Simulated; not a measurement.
# H2O on Al(110), shortbridge start, 2x2 cell: photoemission fingerprints, part 2 of 5

What would XPS and UPS show for H2O on Al(110), shortbridge start, 2x2 cell?

DFT, PBE, plane-wave PAW, default files, scalar-relativistic.

So far, work function, upper face (eV): step 2 (the clean face) 3.95.

### 3. Relaxation

System of this step: Al20H2O. The cell holds 23 atoms: 2 H, 1 O and 20 Al. Its edges and angles: a = 8.080 Å, b = 5.713 Å, c = 22.713 Å, α = 90.0°, β = 90.0°, γ = 90.0°. It derives from Al. How the cell was made: adsorbate; added: H2O; site: shortbridge; coverage 0.25 monolayer; cell: 2x2; on one face. Regions: ad, 3 atoms (2 H and 1 O); L1, 4 atoms (4 Al); L2, 4 atoms (4 Al); L3, 4 atoms (4 Al); rest, 8 atoms (8 Al). Vacuum lies along c.

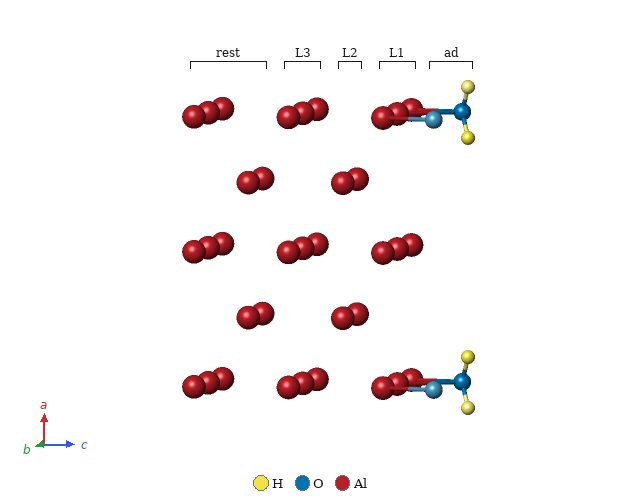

The cell of this step (hydrogen yellow, oxygen blue, aluminium red). Some periodic images of atoms are drawn too.

Levels and vacuum steps follow bond lengths, so the atoms are relaxed first. 12 atoms are held to stand for the bulk. A dipole correction cancels the field between unlike faces.

File input.yaml:

```yaml
crystal:
  lattice:
    - [8.08, 0.0, 0.0]
    - [0.0, 5.713422792, 0.0]
    - [0.0, 0.0, 22.713422792]
  atoms:
    - { symbol: H, position: [0.096514022, 0.337513215, 0.669798776] }
    - { symbol: H, position: [0.907968786, 0.337513215, 0.669798776] }
    - { symbol: O, position: [0.001912236, 0.25, 0.658792069] }
    - { symbol: Al, position: [0.0, 0.0, 0.581745117] }
    - { symbol: Al, position: [0.5, 0.0, 0.581745117] }
    - { symbol: Al, position: [0.0, 0.5, 0.581745117] }
    - { symbol: Al, position: [0.5, 0.5, 0.581745117] }
    - { symbol: Al, position: [0.25, 0.25, 0.518859143] }
    - { symbol: Al, position: [0.75, 0.25, 0.518859143] }
    - { symbol: Al, position: [0.25, 0.75, 0.518859143] }
    - { symbol: Al, position: [0.75, 0.75, 0.518859143] }
    - { symbol: Al, position: [0.0, 0.0, 0.45597317] }
    - { symbol: Al, position: [0.5, 0.0, 0.45597317] }
    - { symbol: Al, position: [0.0, 0.5, 0.45597317] }
    - { symbol: Al, position: [0.5, 0.5, 0.45597317] }
    - { symbol: Al, position: [0.25, 0.25, 0.393087197] }
    - { symbol: Al, position: [0.75, 0.25, 0.393087197] }
    - { symbol: Al, position: [0.25, 0.75, 0.393087197] }
    - { symbol: Al, position: [0.75, 0.75, 0.393087197] }
    - { symbol: Al, position: [0.0, 0.0, 0.330201224] }
    - { symbol: Al, position: [0.5, 0.0, 0.330201224] }
    - { symbol: Al, position: [0.0, 0.5, 0.330201224] }
    - { symbol: Al, position: [0.5, 0.5, 0.330201224] }
kpoints:
  mp_grid: { grid: [4, 6, 1] }
scf:
  occupations: { method: fermi_dirac, width: 0.05 }
  n_extra_bands: 17
hamiltonian:
  xc: pbe
  pseudopotentials: { kind: paw }
output:
  forces: true
  write_potential: true
  volumetric_format: []
efield:
  axis: 3
  dipole_correction: true
relax:
  f_tol: 0.03
  max_steps: 45
  constraints: [{ sites: [11, 12, 13, 14, 15, 16, 17, 18, 19, 20, 21, 22] }]
```

On the command line:

```bash
> dft run input.yaml --threads 4 --pin off --max-ram 12288MiB --backend cpu --events-out ev --progress --plain --runs-dir out
```

Numbers of over 12 decimals in the logs are rounded to 6 here.

The program printed:

```text
[...]
Crystal: 23 atoms, lattice volume = 1048.553 Å³
Basis set: ecut = 420 eV, 20651 PW (Γ), exchange–correlation on 120×80×320 points (8 copies of the dense FFT grid, shifted against one another)
Bands: 51, of which v1, the nominal top of the filled ones, is band 34 counted from 1 (33 counted from 0)
Symmetry: 1 space group operations
[...]
k-points: 14 of 24 (time reversal used)
[...]
SCF iter   1: F=—  HF=-11342.993917 eV  |F-HF|=—  |Δ(HF+E_count)|=         —  Δρ=2.08e-3  dr2=1.89e-1  ethr=1.77e-3  p=0.223 e·Å  D=3.84e-2 V/Å  ΔV_dip=-0.87 eV  dr2_dipole=1.79e-3  V_vac-E_F(+/−)=3.16/4.04 eV  ⟨swp⟩=11.5  Hψ=4596  notcnv=0  defer=6
[...]
SCF iter   6: F=-11342.970797 eV  HF=-11342.970797 eV  |F-HF|=1.57e-7  |Δ(HF+E_count)|=   4.34e-6  Δρ=6.38e-6  dr2=1.08e-6  ethr=1.48e-8  p=0.260 e·Å  D=4.49e-2 V/Å  ΔV_dip=-1.02 eV  dr2_dipole=8.86e-8  V_vac-E_F(+/−)=3.00/4.02 eV  ⟨swp⟩=11.7  Hψ=6441  notcnv=0
SCF 1 converged in 6 iterations: F = -11342.970797 eV  dr2 = 1.08e-6
[...]
relax step   1: F+E_penalty+E_count = -11342.97079701 eV  Δ(F+E_penalty+E_count) = +0.000e0 eV  max|allowed force component| = 2.019e0 eV/Å  Δτ_max = 0.0000 Å  (6 SCF iters, dr2 threshold 2.25e-5 eV, accepted)
[...]
SCF iter   5: F=-11343.432929 eV  HF=-11343.432922 eV  |F-HF|=7.01e-6  |Δ(HF+E_count)|=   3.38e-5  Δρ=2.57e-5  dr2=8.48e-6  ethr=1.47e-7  p=0.300 e·Å  D=5.17e-2 V/Å  ΔV_dip=-1.18 eV  dr2_dipole=5.58e-8  V_vac-E_F(+/−)=2.82/4.00 eV  ⟨swp⟩=13.1  Hψ=6952  notcnv=0
SCF 2 converged in 5 iterations: F = -11343.432929 eV  dr2 = 8.48e-6
[...]
relax step   2: F+E_penalty+E_count = -11343.43292865 eV  Δ(F+E_penalty+E_count) = -4.621e-1 eV  max|allowed force component| = 9.482e-1 eV/Å  Δτ_max = 0.1931 Å  (5 SCF iters, dr2 threshold 1.00e-4 eV, accepted)
SCF iter   1: F=—  HF=-11343.570103 eV  |F-HF|=—  |Δ(HF+E_count)|=         —  Δρ=6.52e-3  dr2=1.64e-1  ethr=2.07e-3  p=0.300 e·Å  D=5.17e-2 V/Å  ΔV_dip=-1.18 eV  dr2_dipole=9.76e-3  V_vac-E_F(+/−)=2.83/4.00 eV  ⟨swp⟩=4.8  Hψ=2503  notcnv=0  defer=22
[...]
SCF iter   5: F=-11343.570988 eV  HF=-11343.570991 eV  |F-HF|=2.10e-6  |Δ(HF+E_count)|=   8.55e-5  Δρ=2.75e-5  dr2=1.03e-5  ethr=8.26e-8  p=0.322 e·Å  D=5.55e-2 V/Å  ΔV_dip=-1.26 eV  dr2_dipole=7.59e-7  V_vac-E_F(+/−)=2.73/3.99 eV  ⟨swp⟩=13.1  Hψ=7053  notcnv=0
SCF 3 converged in 5 iterations: F = -11343.570988 eV  dr2 = 1.03e-5
[...]
relax step   3: F+E_penalty+E_count = -11343.57098844 eV  Δ(F+E_penalty+E_count) = -1.381e-1 eV  max|allowed force component| = 9.169e-1 eV/Å  Δτ_max = 0.1968 Å  (5 SCF iters, dr2 threshold 5.62e-5 eV, accepted)
[... from here on, the SCF cycles and remarks between the steps are left out ...]
relax step   4: F+E_penalty+E_count = -11343.68162545 eV  Δ(F+E_penalty+E_count) = -1.106e-1 eV  max|allowed force component| = 4.657e-1 eV/Å  Δτ_max = 0.1972 Å  (5 SCF iters, dr2 threshold 1.00e-4 eV, accepted)
relax step   5: F+E_penalty+E_count = -11343.75547950 eV  Δ(F+E_penalty+E_count) = -7.385e-2 eV  max|allowed force component| = 3.739e-1 eV/Å  Δτ_max = 0.2000 Å  (5 SCF iters, dr2 threshold 5.59e-5 eV, accepted)
relax step   6: F+E_penalty+E_count = -11343.79943082 eV  Δ(F+E_penalty+E_count) = -4.395e-2 eV  max|allowed force component| = 3.401e-1 eV/Å  Δτ_max = 0.1938 Å  (5 SCF iters, dr2 threshold 3.61e-5 eV, accepted)
relax step   7: F+E_penalty+E_count = -11343.81961814 eV  Δ(F+E_penalty+E_count) = -2.019e-2 eV  max|allowed force component| = 8.071e-1 eV/Å  Δτ_max = 0.1941 Å  (5 SCF iters, dr2 threshold 7.46e-5 eV, accepted)
relax step   8: F+E_penalty+E_count = -11343.84927488 eV  Δ(F+E_penalty+E_count) = -2.966e-2 eV  max|allowed force component| = 5.659e-2 eV/Å  Δτ_max = 0.2000 Å  (6 SCF iters, dr2 threshold 1.00e-4 eV, accepted)
relax step   9: F+E_penalty+E_count = -11343.84927592 eV  Δ(F+E_penalty+E_count) = -1.043e-6 eV  max|allowed force component| = 5.696e-2 eV/Å  Δτ_max = 0.0000 Å  (4 SCF iters, accepted)
relax step  10: F+E_penalty+E_count = -11343.85649925 eV  Δ(F+E_penalty+E_count) = -7.223e-3 eV  max|allowed force component| = 9.411e-2 eV/Å  Δτ_max = 0.1776 Å  (7 SCF iters, accepted)
relax step  11: F+E_penalty+E_count = -11343.86311120 eV  Δ(F+E_penalty+E_count) = -6.612e-3 eV  max|allowed force component| = 2.255e-2 eV/Å  Δτ_max = 0.1439 Å  (6 SCF iters, dr2 threshold 8.86e-6 eV, accepted)
relax step  12: F+E_penalty+E_count = -11343.86311174 eV  Δ(F+E_penalty+E_count) = -5.429e-7 eV  max|allowed force component| = 2.327e-2 eV/Å  Δτ_max = 0.0000 Å  (4 SCF iters, accepted)
relax step  13: F+E_penalty+E_count = -11343.87157245 eV  Δ(F+E_penalty+E_count) = -8.461e-3 eV  max|allowed force component| = 5.672e-2 eV/Å  Δτ_max = 0.1953 Å  (7 SCF iters, accepted)
relax step  14: F+E_penalty+E_count = -11343.88187183 eV  Δ(F+E_penalty+E_count) = -1.030e-2 eV  max|allowed force component| = 1.501e-1 eV/Å  Δτ_max = 0.1950 Å  (6 SCF iters, dr2 threshold 3.22e-6 eV, accepted)
relax step  15: F+E_penalty+E_count = -11343.89524702 eV  Δ(F+E_penalty+E_count) = -1.338e-2 eV  max|allowed force component| = 8.775e-2 eV/Å  Δτ_max = 0.1989 Å  (6 SCF iters, dr2 threshold 2.25e-5 eV, accepted)
relax step  16: F+E_penalty+E_count = -11343.91028750 eV  Δ(F+E_penalty+E_count) = -1.504e-2 eV  max|allowed force component| = 2.279e-1 eV/Å  Δτ_max = 0.1949 Å  (6 SCF iters, dr2 threshold 2.63e-6 eV, accepted)
relax step  17: F+E_penalty+E_count = -11343.92972492 eV  Δ(F+E_penalty+E_count) = -1.944e-2 eV  max|allowed force component| = 2.967e-1 eV/Å  Δτ_max = 0.1945 Å  (6 SCF iters, dr2 threshold 1.78e-5 eV, accepted)
relax step  18: F+E_penalty+E_count = -11343.95168263 eV  Δ(F+E_penalty+E_count) = -2.196e-2 eV  max|allowed force component| = 1.569e-1 eV/Å  Δτ_max = 0.1926 Å  (6 SCF iters, dr2 threshold 8.81e-5 eV, accepted)
relax step  19: F+E_penalty+E_count = -11343.98420222 eV  Δ(F+E_penalty+E_count) = -3.252e-2 eV  max|allowed force component| = 9.786e-2 eV/Å  Δτ_max = 0.1957 Å  (6 SCF iters, dr2 threshold 6.89e-6 eV, accepted)
relax step  20: F+E_penalty+E_count = -11344.01065362 eV  Δ(F+E_penalty+E_count) = -2.645e-2 eV  max|allowed force component| = 1.397e-1 eV/Å  Δτ_max = 0.1942 Å  (6 SCF iters, dr2 threshold 2.68e-6 eV, accepted)
relax step  21: F+E_penalty+E_count = -11344.02134475 eV  Δ(F+E_penalty+E_count) = -1.069e-2 eV  max|allowed force component| = 1.830e-1 eV/Å  Δτ_max = 0.1944 Å  (6 SCF iters, dr2 threshold 7.59e-6 eV, accepted)
[...]
relax step  25: F+E_penalty+E_count = -11344.03773900 eV  Δ(F+E_penalty+E_count) = -6.068e-3 eV  max|allowed force component| = 5.382e-2 eV/Å  Δτ_max = 0.0993 Å  (7 SCF iters, accepted)
relax step  26: F+E_penalty+E_count = -11344.04460443 eV  Δ(F+E_penalty+E_count) = -6.865e-3 eV  max|allowed force component| = 1.474e-1 eV/Å  Δτ_max = 0.0997 Å  (7 SCF iters, accepted)
relax step  27: F+E_penalty+E_count = -11344.05457456 eV  Δ(F+E_penalty+E_count) = -9.970e-3 eV  max|allowed force component| = 2.410e-1 eV/Å  Δτ_max = 0.1463 Å  (5 SCF iters, dr2 threshold 5.43e-6 eV, accepted)
relax step  28: F+E_penalty+E_count = -11344.06473105 eV  Δ(F+E_penalty+E_count) = -1.016e-2 eV  max|allowed force component| = 4.920e-1 eV/Å  Δτ_max = 0.1936 Å  (5 SCF iters, dr2 threshold 5.81e-5 eV, accepted)
relax step  29: F+E_penalty+E_count = -11344.08058610 eV  Δ(F+E_penalty+E_count) = -1.586e-2 eV  max|allowed force component| = 2.965e-1 eV/Å  Δτ_max = 0.2000 Å  (5 SCF iters, dr2 threshold 1.00e-4 eV, accepted)
relax step  30: F+E_penalty+E_count = -11344.09775902 eV  Δ(F+E_penalty+E_count) = -1.717e-2 eV  max|allowed force component| = 2.309e-1 eV/Å  Δτ_max = 0.1940 Å  (5 SCF iters, dr2 threshold 3.19e-5 eV, accepted)
relax step  31: F+E_penalty+E_count = -11344.11201679 eV  Δ(F+E_penalty+E_count) = -1.426e-2 eV  max|allowed force component| = 2.015e-1 eV/Å  Δτ_max = 0.1949 Å  (5 SCF iters, dr2 threshold 1.94e-5 eV, accepted)
relax step  32: F+E_penalty+E_count = -11344.12357091 eV  Δ(F+E_penalty+E_count) = -1.155e-2 eV  max|allowed force component| = 1.289e-1 eV/Å  Δτ_max = 0.1911 Å  (5 SCF iters, dr2 threshold 2.46e-5 eV, accepted)
relax step  33: F+E_penalty+E_count = -11344.13285915 eV  Δ(F+E_penalty+E_count) = -9.288e-3 eV  max|allowed force component| = 1.340e-1 eV/Å  Δτ_max = 0.1928 Å  (6 SCF iters, dr2 threshold 6.80e-6 eV, accepted)
relax step  34: F+E_penalty+E_count = -11344.13681506 eV  Δ(F+E_penalty+E_count) = -3.956e-3 eV  max|allowed force component| = 1.590e-1 eV/Å  Δτ_max = 0.1929 Å  (6 SCF iters, dr2 threshold 7.34e-6 eV, accepted)
relax step  35: F+E_penalty+E_count = -11344.13768090 eV  Δ(F+E_penalty+E_count) = -8.658e-4 eV  max|allowed force component| = 1.251e-1 eV/Å  Δτ_max = 0.0890 Å  (5 SCF iters, dr2 threshold 2.53e-5 eV, accepted)
relax step  36: F+E_penalty+E_count = -11344.13741748 eV  Δ(F+E_penalty+E_count) = +2.634e-4 eV  max|allowed force component| = 9.229e-2 eV/Å  Δτ_max = 0.1461 Å  (5 SCF iters, dr2 threshold 9.71e-6 eV, rejected (line search))
relax step  37: F+E_penalty+E_count = -11344.13866812 eV  Δ(F+E_penalty+E_count) = -9.872e-4 eV  max|allowed force component| = 8.825e-2 eV/Å  Δτ_max = 0.0714 Å  (7 SCF iters, accepted)
relax step  38: F+E_penalty+E_count = -11344.13881015 eV  Δ(F+E_penalty+E_count) = -1.420e-4 eV  max|allowed force component| = 1.174e-2 eV/Å  Δτ_max = 0.0052 Å  (4 SCF iters, dr2 threshold 3.87e-6 eV, accepted)
[...]
SCF iter   3: F=-11344.138810 eV  HF=-11344.138810 eV  |F-HF|=4.24e-9  |Δ(HF+E_count)|=   2.17e-8  Δρ=1.05e-6  dr2=1.15e-8  ethr=1.47e-10  p=0.138 e·Å  D=2.39e-2 V/Å  ΔV_dip=-0.54 eV  dr2_dipole=1.35e-10  V_vac-E_F(+/−)=3.46/4.00 eV  ⟨swp⟩=8.9  Hψ=5296  notcnv=0
SCF 39 converged in 3 iterations: F = -11344.138810 eV  dr2 = 1.15e-8
relax step  39: F+E_penalty+E_count = -11344.13881026 eV  Δ(F+E_penalty+E_count) = -1.104e-7 eV  max|allowed force component| = 1.182e-2 eV/Å  Δτ_max = 0.0000 Å  (3 SCF iters, accepted)
NSCF: frozen V_eff on 14 k-points
the band table was solved once a step of the walk had ended and its energy, with any forces and stress, was formed, with the checks that follow a solve (5063 applications of the Hamiltonian). They found nothing against the state; the energy, forces and stress were not computed again (output.eigenvalues in the input reference)
[...]
SCF converged after 3 iterations
Free energy (F): -11344.138810 eV
[...]
Internal energy: -11344.090444 eV  (E = F + TS)
E sigma→0 (E₀):  -11344.114627 eV
Entropy (-TS):   -0.048366 eV (-2.103 meV/atom)
Fermi energy:    0.165887 eV
Dipole field:    D = 0.023900 V/Å  (p = 0.138490 e·Å, saw-weighted, corrected)
Work function:   Φ+ = 3.4584 eV   Φ− = 4.0012 eV
[...]
--- Forces (eV/Å), atoms counted from 1 ---
  atom   1  H      0.00600824     0.00247602    -0.00072780
  atom   2  H      0.00629270     0.00286986     0.00115919
  atom   3  O     -0.01182258    -0.00592274     0.00146736
  atom   4  Al    -0.00013639    -0.00098505    -0.00329683
  atom   5  Al    -0.00014689    -0.00011552    -0.00047870
  atom   6  Al     0.00095840     0.00148341     0.00011351
  atom   7  Al     0.00038872    -0.00015326    -0.00048198
  atom   8  Al    -0.00008283    -0.00053640     0.00029064
  atom   9  Al    -0.00082636     0.00003842    -0.00025476
  atom  10  Al    -0.00043311    -0.00006425     0.00033478
  atom  11  Al    -0.00040258    -0.00058931     0.00021581
  atom  12  Al    -0.04674625    -0.00045603    -0.11287764
  atom  13  Al     0.05485214     0.00431833    -0.08232088
  atom  14  Al    -0.01968518     0.00363653    -0.15252832
  atom  15  Al     0.08705820    -0.00409247    -0.10036359
  atom  16  Al     0.02147816    -0.00071259    -0.12956621
  atom  17  Al    -0.04747532     0.00556844    -0.08759605
  atom  18  Al     0.01832349     0.00485232    -0.12813514
  atom  19  Al    -0.04344845    -0.01191608    -0.08681837
  atom  20  Al    -0.00241802    -0.00395071     0.22403333
  atom  21  Al    -0.01365825     0.00856118     0.22884381
  atom  22  Al     0.02032376     0.00528405     0.26522159
  atom  23  Al    -0.02838585    -0.00948497     0.16374736
  max |Σ_I F_I| component: 1.09e-4 eV/Å
--- Band table (eV; the first three rows and the last of 14) ---
  k-point 0: bands = [... 30 lower, -0.8614, -0.6776, -0.6012, -0.5905, 0.0881, 0.5497, 0.7362, 0.8508, ... 13 higher]
  k-point 1: bands = [... 30 lower, -0.5605, -0.5119, -0.3281, -0.1895, -0.1088, -0.0705, 0.2234, 0.6352, ... 13 higher]
  k-point 2: bands = [... 30 lower, -0.3980, -0.2650, -0.2189, -0.1877, -0.0064, 0.5584, 1.0044, 1.1247, ... 13 higher]
  k-point 13: bands = [... 30 lower, -0.4015, -0.2739, 0.0163, 0.0263, 0.0841, 0.1007, 1.2779, 1.2953, ... 13 higher]
--- Relaxed structure (39 steps of the walk, 37 accepted, 0 SCFs on fresh bases) ---
  F+E_penalty+E_count = -11344.13881026 eV   max|allowed force component| = 1.182e-2 eV/Å
  atoms:
    - { symbol: H, position: [0.223751, -0.074982, 0.661298] }
    - { symbol: H, position: [1.147387, 0.173816, 0.670641] }
    - { symbol: O, position: [0.117019, 0.0082343, 0.665520] }
    - { symbol: Al, position: [0.00931401, -0.00234997, 0.581241] }
    - { symbol: Al, position: [0.501455, 3.147074793078411e-5, 0.579394] }
    - { symbol: Al, position: [0.00428351, 0.500653, 0.577189] }
    - { symbol: Al, position: [0.497037, 0.499712, 0.578447] }
    - { symbol: Al, position: [0.250736, 0.249845, 0.518620] }
    - { symbol: Al, position: [0.753080, 0.246963, 0.521703] }
    - { symbol: Al, position: [0.250921, 0.751289, 0.518800] }
    - { symbol: Al, position: [0.752366, 0.751204, 0.521630] }
    - { symbol: Al, position: [0.0, 0.0, 0.455973] }
    - { symbol: Al, position: [0.500000, 0.0, 0.455973] }
    - { symbol: Al, position: [0.0, 0.500000, 0.455973] }
    - { symbol: Al, position: [0.500000, 0.500000, 0.455973] }
    - { symbol: Al, position: [0.250000, 0.250000, 0.393087] }
    - { symbol: Al, position: [0.75, 0.250000, 0.393087] }
    - { symbol: Al, position: [0.250000, 0.75, 0.393087] }
    - { symbol: Al, position: [0.75, 0.75, 0.393087] }
    - { symbol: Al, position: [0.0, 0.0, 0.330201] }
    - { symbol: Al, position: [0.500000, 0.0, 0.330201] }
    - { symbol: Al, position: [0.0, 0.500000, 0.330201] }
    - { symbol: Al, position: [0.500000, 0.500000, 0.330201] }
```

Elapsed: 5.1 min, on 4 threads of Intel Xeon Platinum 8559C (Emerald Rapids), shared host; peak memory 1.8 GiB.

Relaxation path (22 of 39):

```csv
step,energy less that of the first step (eV),largest force component (eV/Å)
1,0.0000,2.0194
3,-0.6002,0.9169
5,-0.7847,0.3739
6,-0.8286,0.3401
8,-0.8785,0.0566
10,-0.8857,0.0941
12,-0.8923,0.0233
14,-0.9111,0.1501
15,-0.9245,0.0878
17,-0.9589,0.2967
19,-1.0134,0.0979
21,-1.0505,0.1830
23,-1.0609,0.1077
25,-1.0669,0.0538
26,-1.0738,0.1474
28,-1.0939,0.4920
30,-1.1270,0.2309
32,-1.1528,0.1289
34,-1.1660,0.1590
35,-1.1669,0.1251
37,-1.1679,0.0882
39,-1.1680,0.0118
```

Relaxation steps 24, 36 were tried and not accepted.

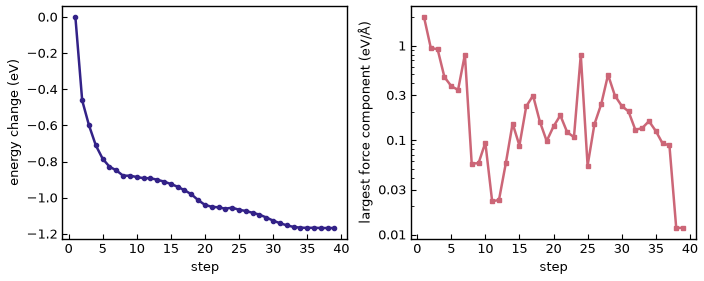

Energy and largest force along the relaxation.

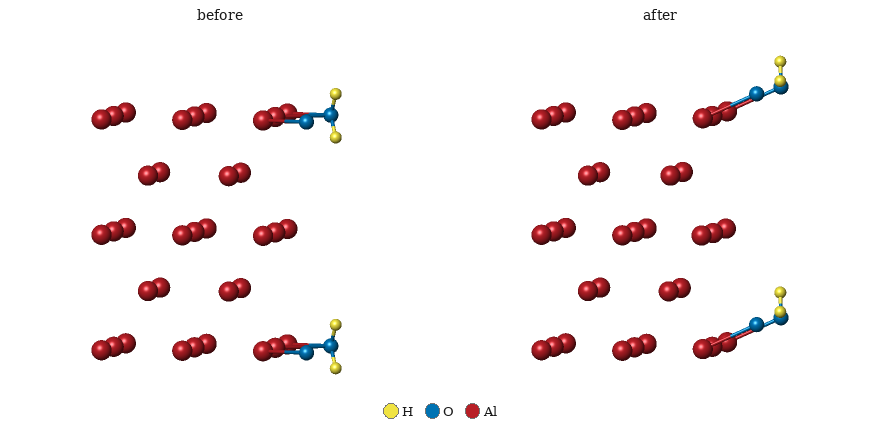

Before and after, at one scale.

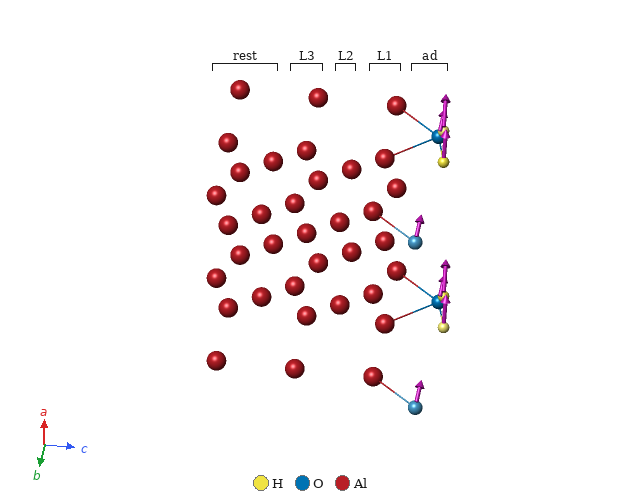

Displacements in the relaxation, scaled; the longest in the cell stands for 2.58 Å. Some periodic images of atoms are drawn too.

The atoms that moved most (Å):

```csv
atom,dx,dy,dz,length
H1,1.028,-2.357,-0.193,2.578
H2,1.934,-0.935,0.019,2.149
O3,0.930,-1.381,0.153,1.672
Al6,0.035,0.004,-0.103,0.109
Al7,-0.024,-0.002,-0.075,0.079
Al4,0.075,-0.013,-0.011,0.077
Al9,0.025,-0.017,0.065,0.071
Al11,0.019,0.007,0.063,0.066
```

Numbers from this step:

| Item | Value |
| --- | --- |
| free energy | -11344.1388 eV |
| energy at zero smearing | -11344.1146 eV |
| smearing term TS | 0.04837 eV |
| Fermi energy | 0.1659 eV |
| symmetry operations | 1 |
| work function, upper face | 3.458 eV |
| work function, lower face | 4.001 eV |

The relaxation ends 51 meV an atom lower, with a largest force component of 0.012 eV/Å on the free atoms. For the work function, upper face, step 2 gave 3.95 eV; this run, with 23 atoms, gives 3.46 eV (-12 %).

(Part 2 of 5 ends here.)

[Logs are printed without paths, hosts, clocks, repeated set-up lines and the standing remarks that a program may print on its own settings, such as how far it seeks lower states.]

[Hosts, paths, dates, database ids (printed as entryN), source tags and the programs' standing remarks are cut or masked in the printed files.]

[Maps of the electrostatic potential energy from the program leave out the sawtooth potential of an applied field or a dipole correction, so their vacuum need not be flat; work functions include it.]
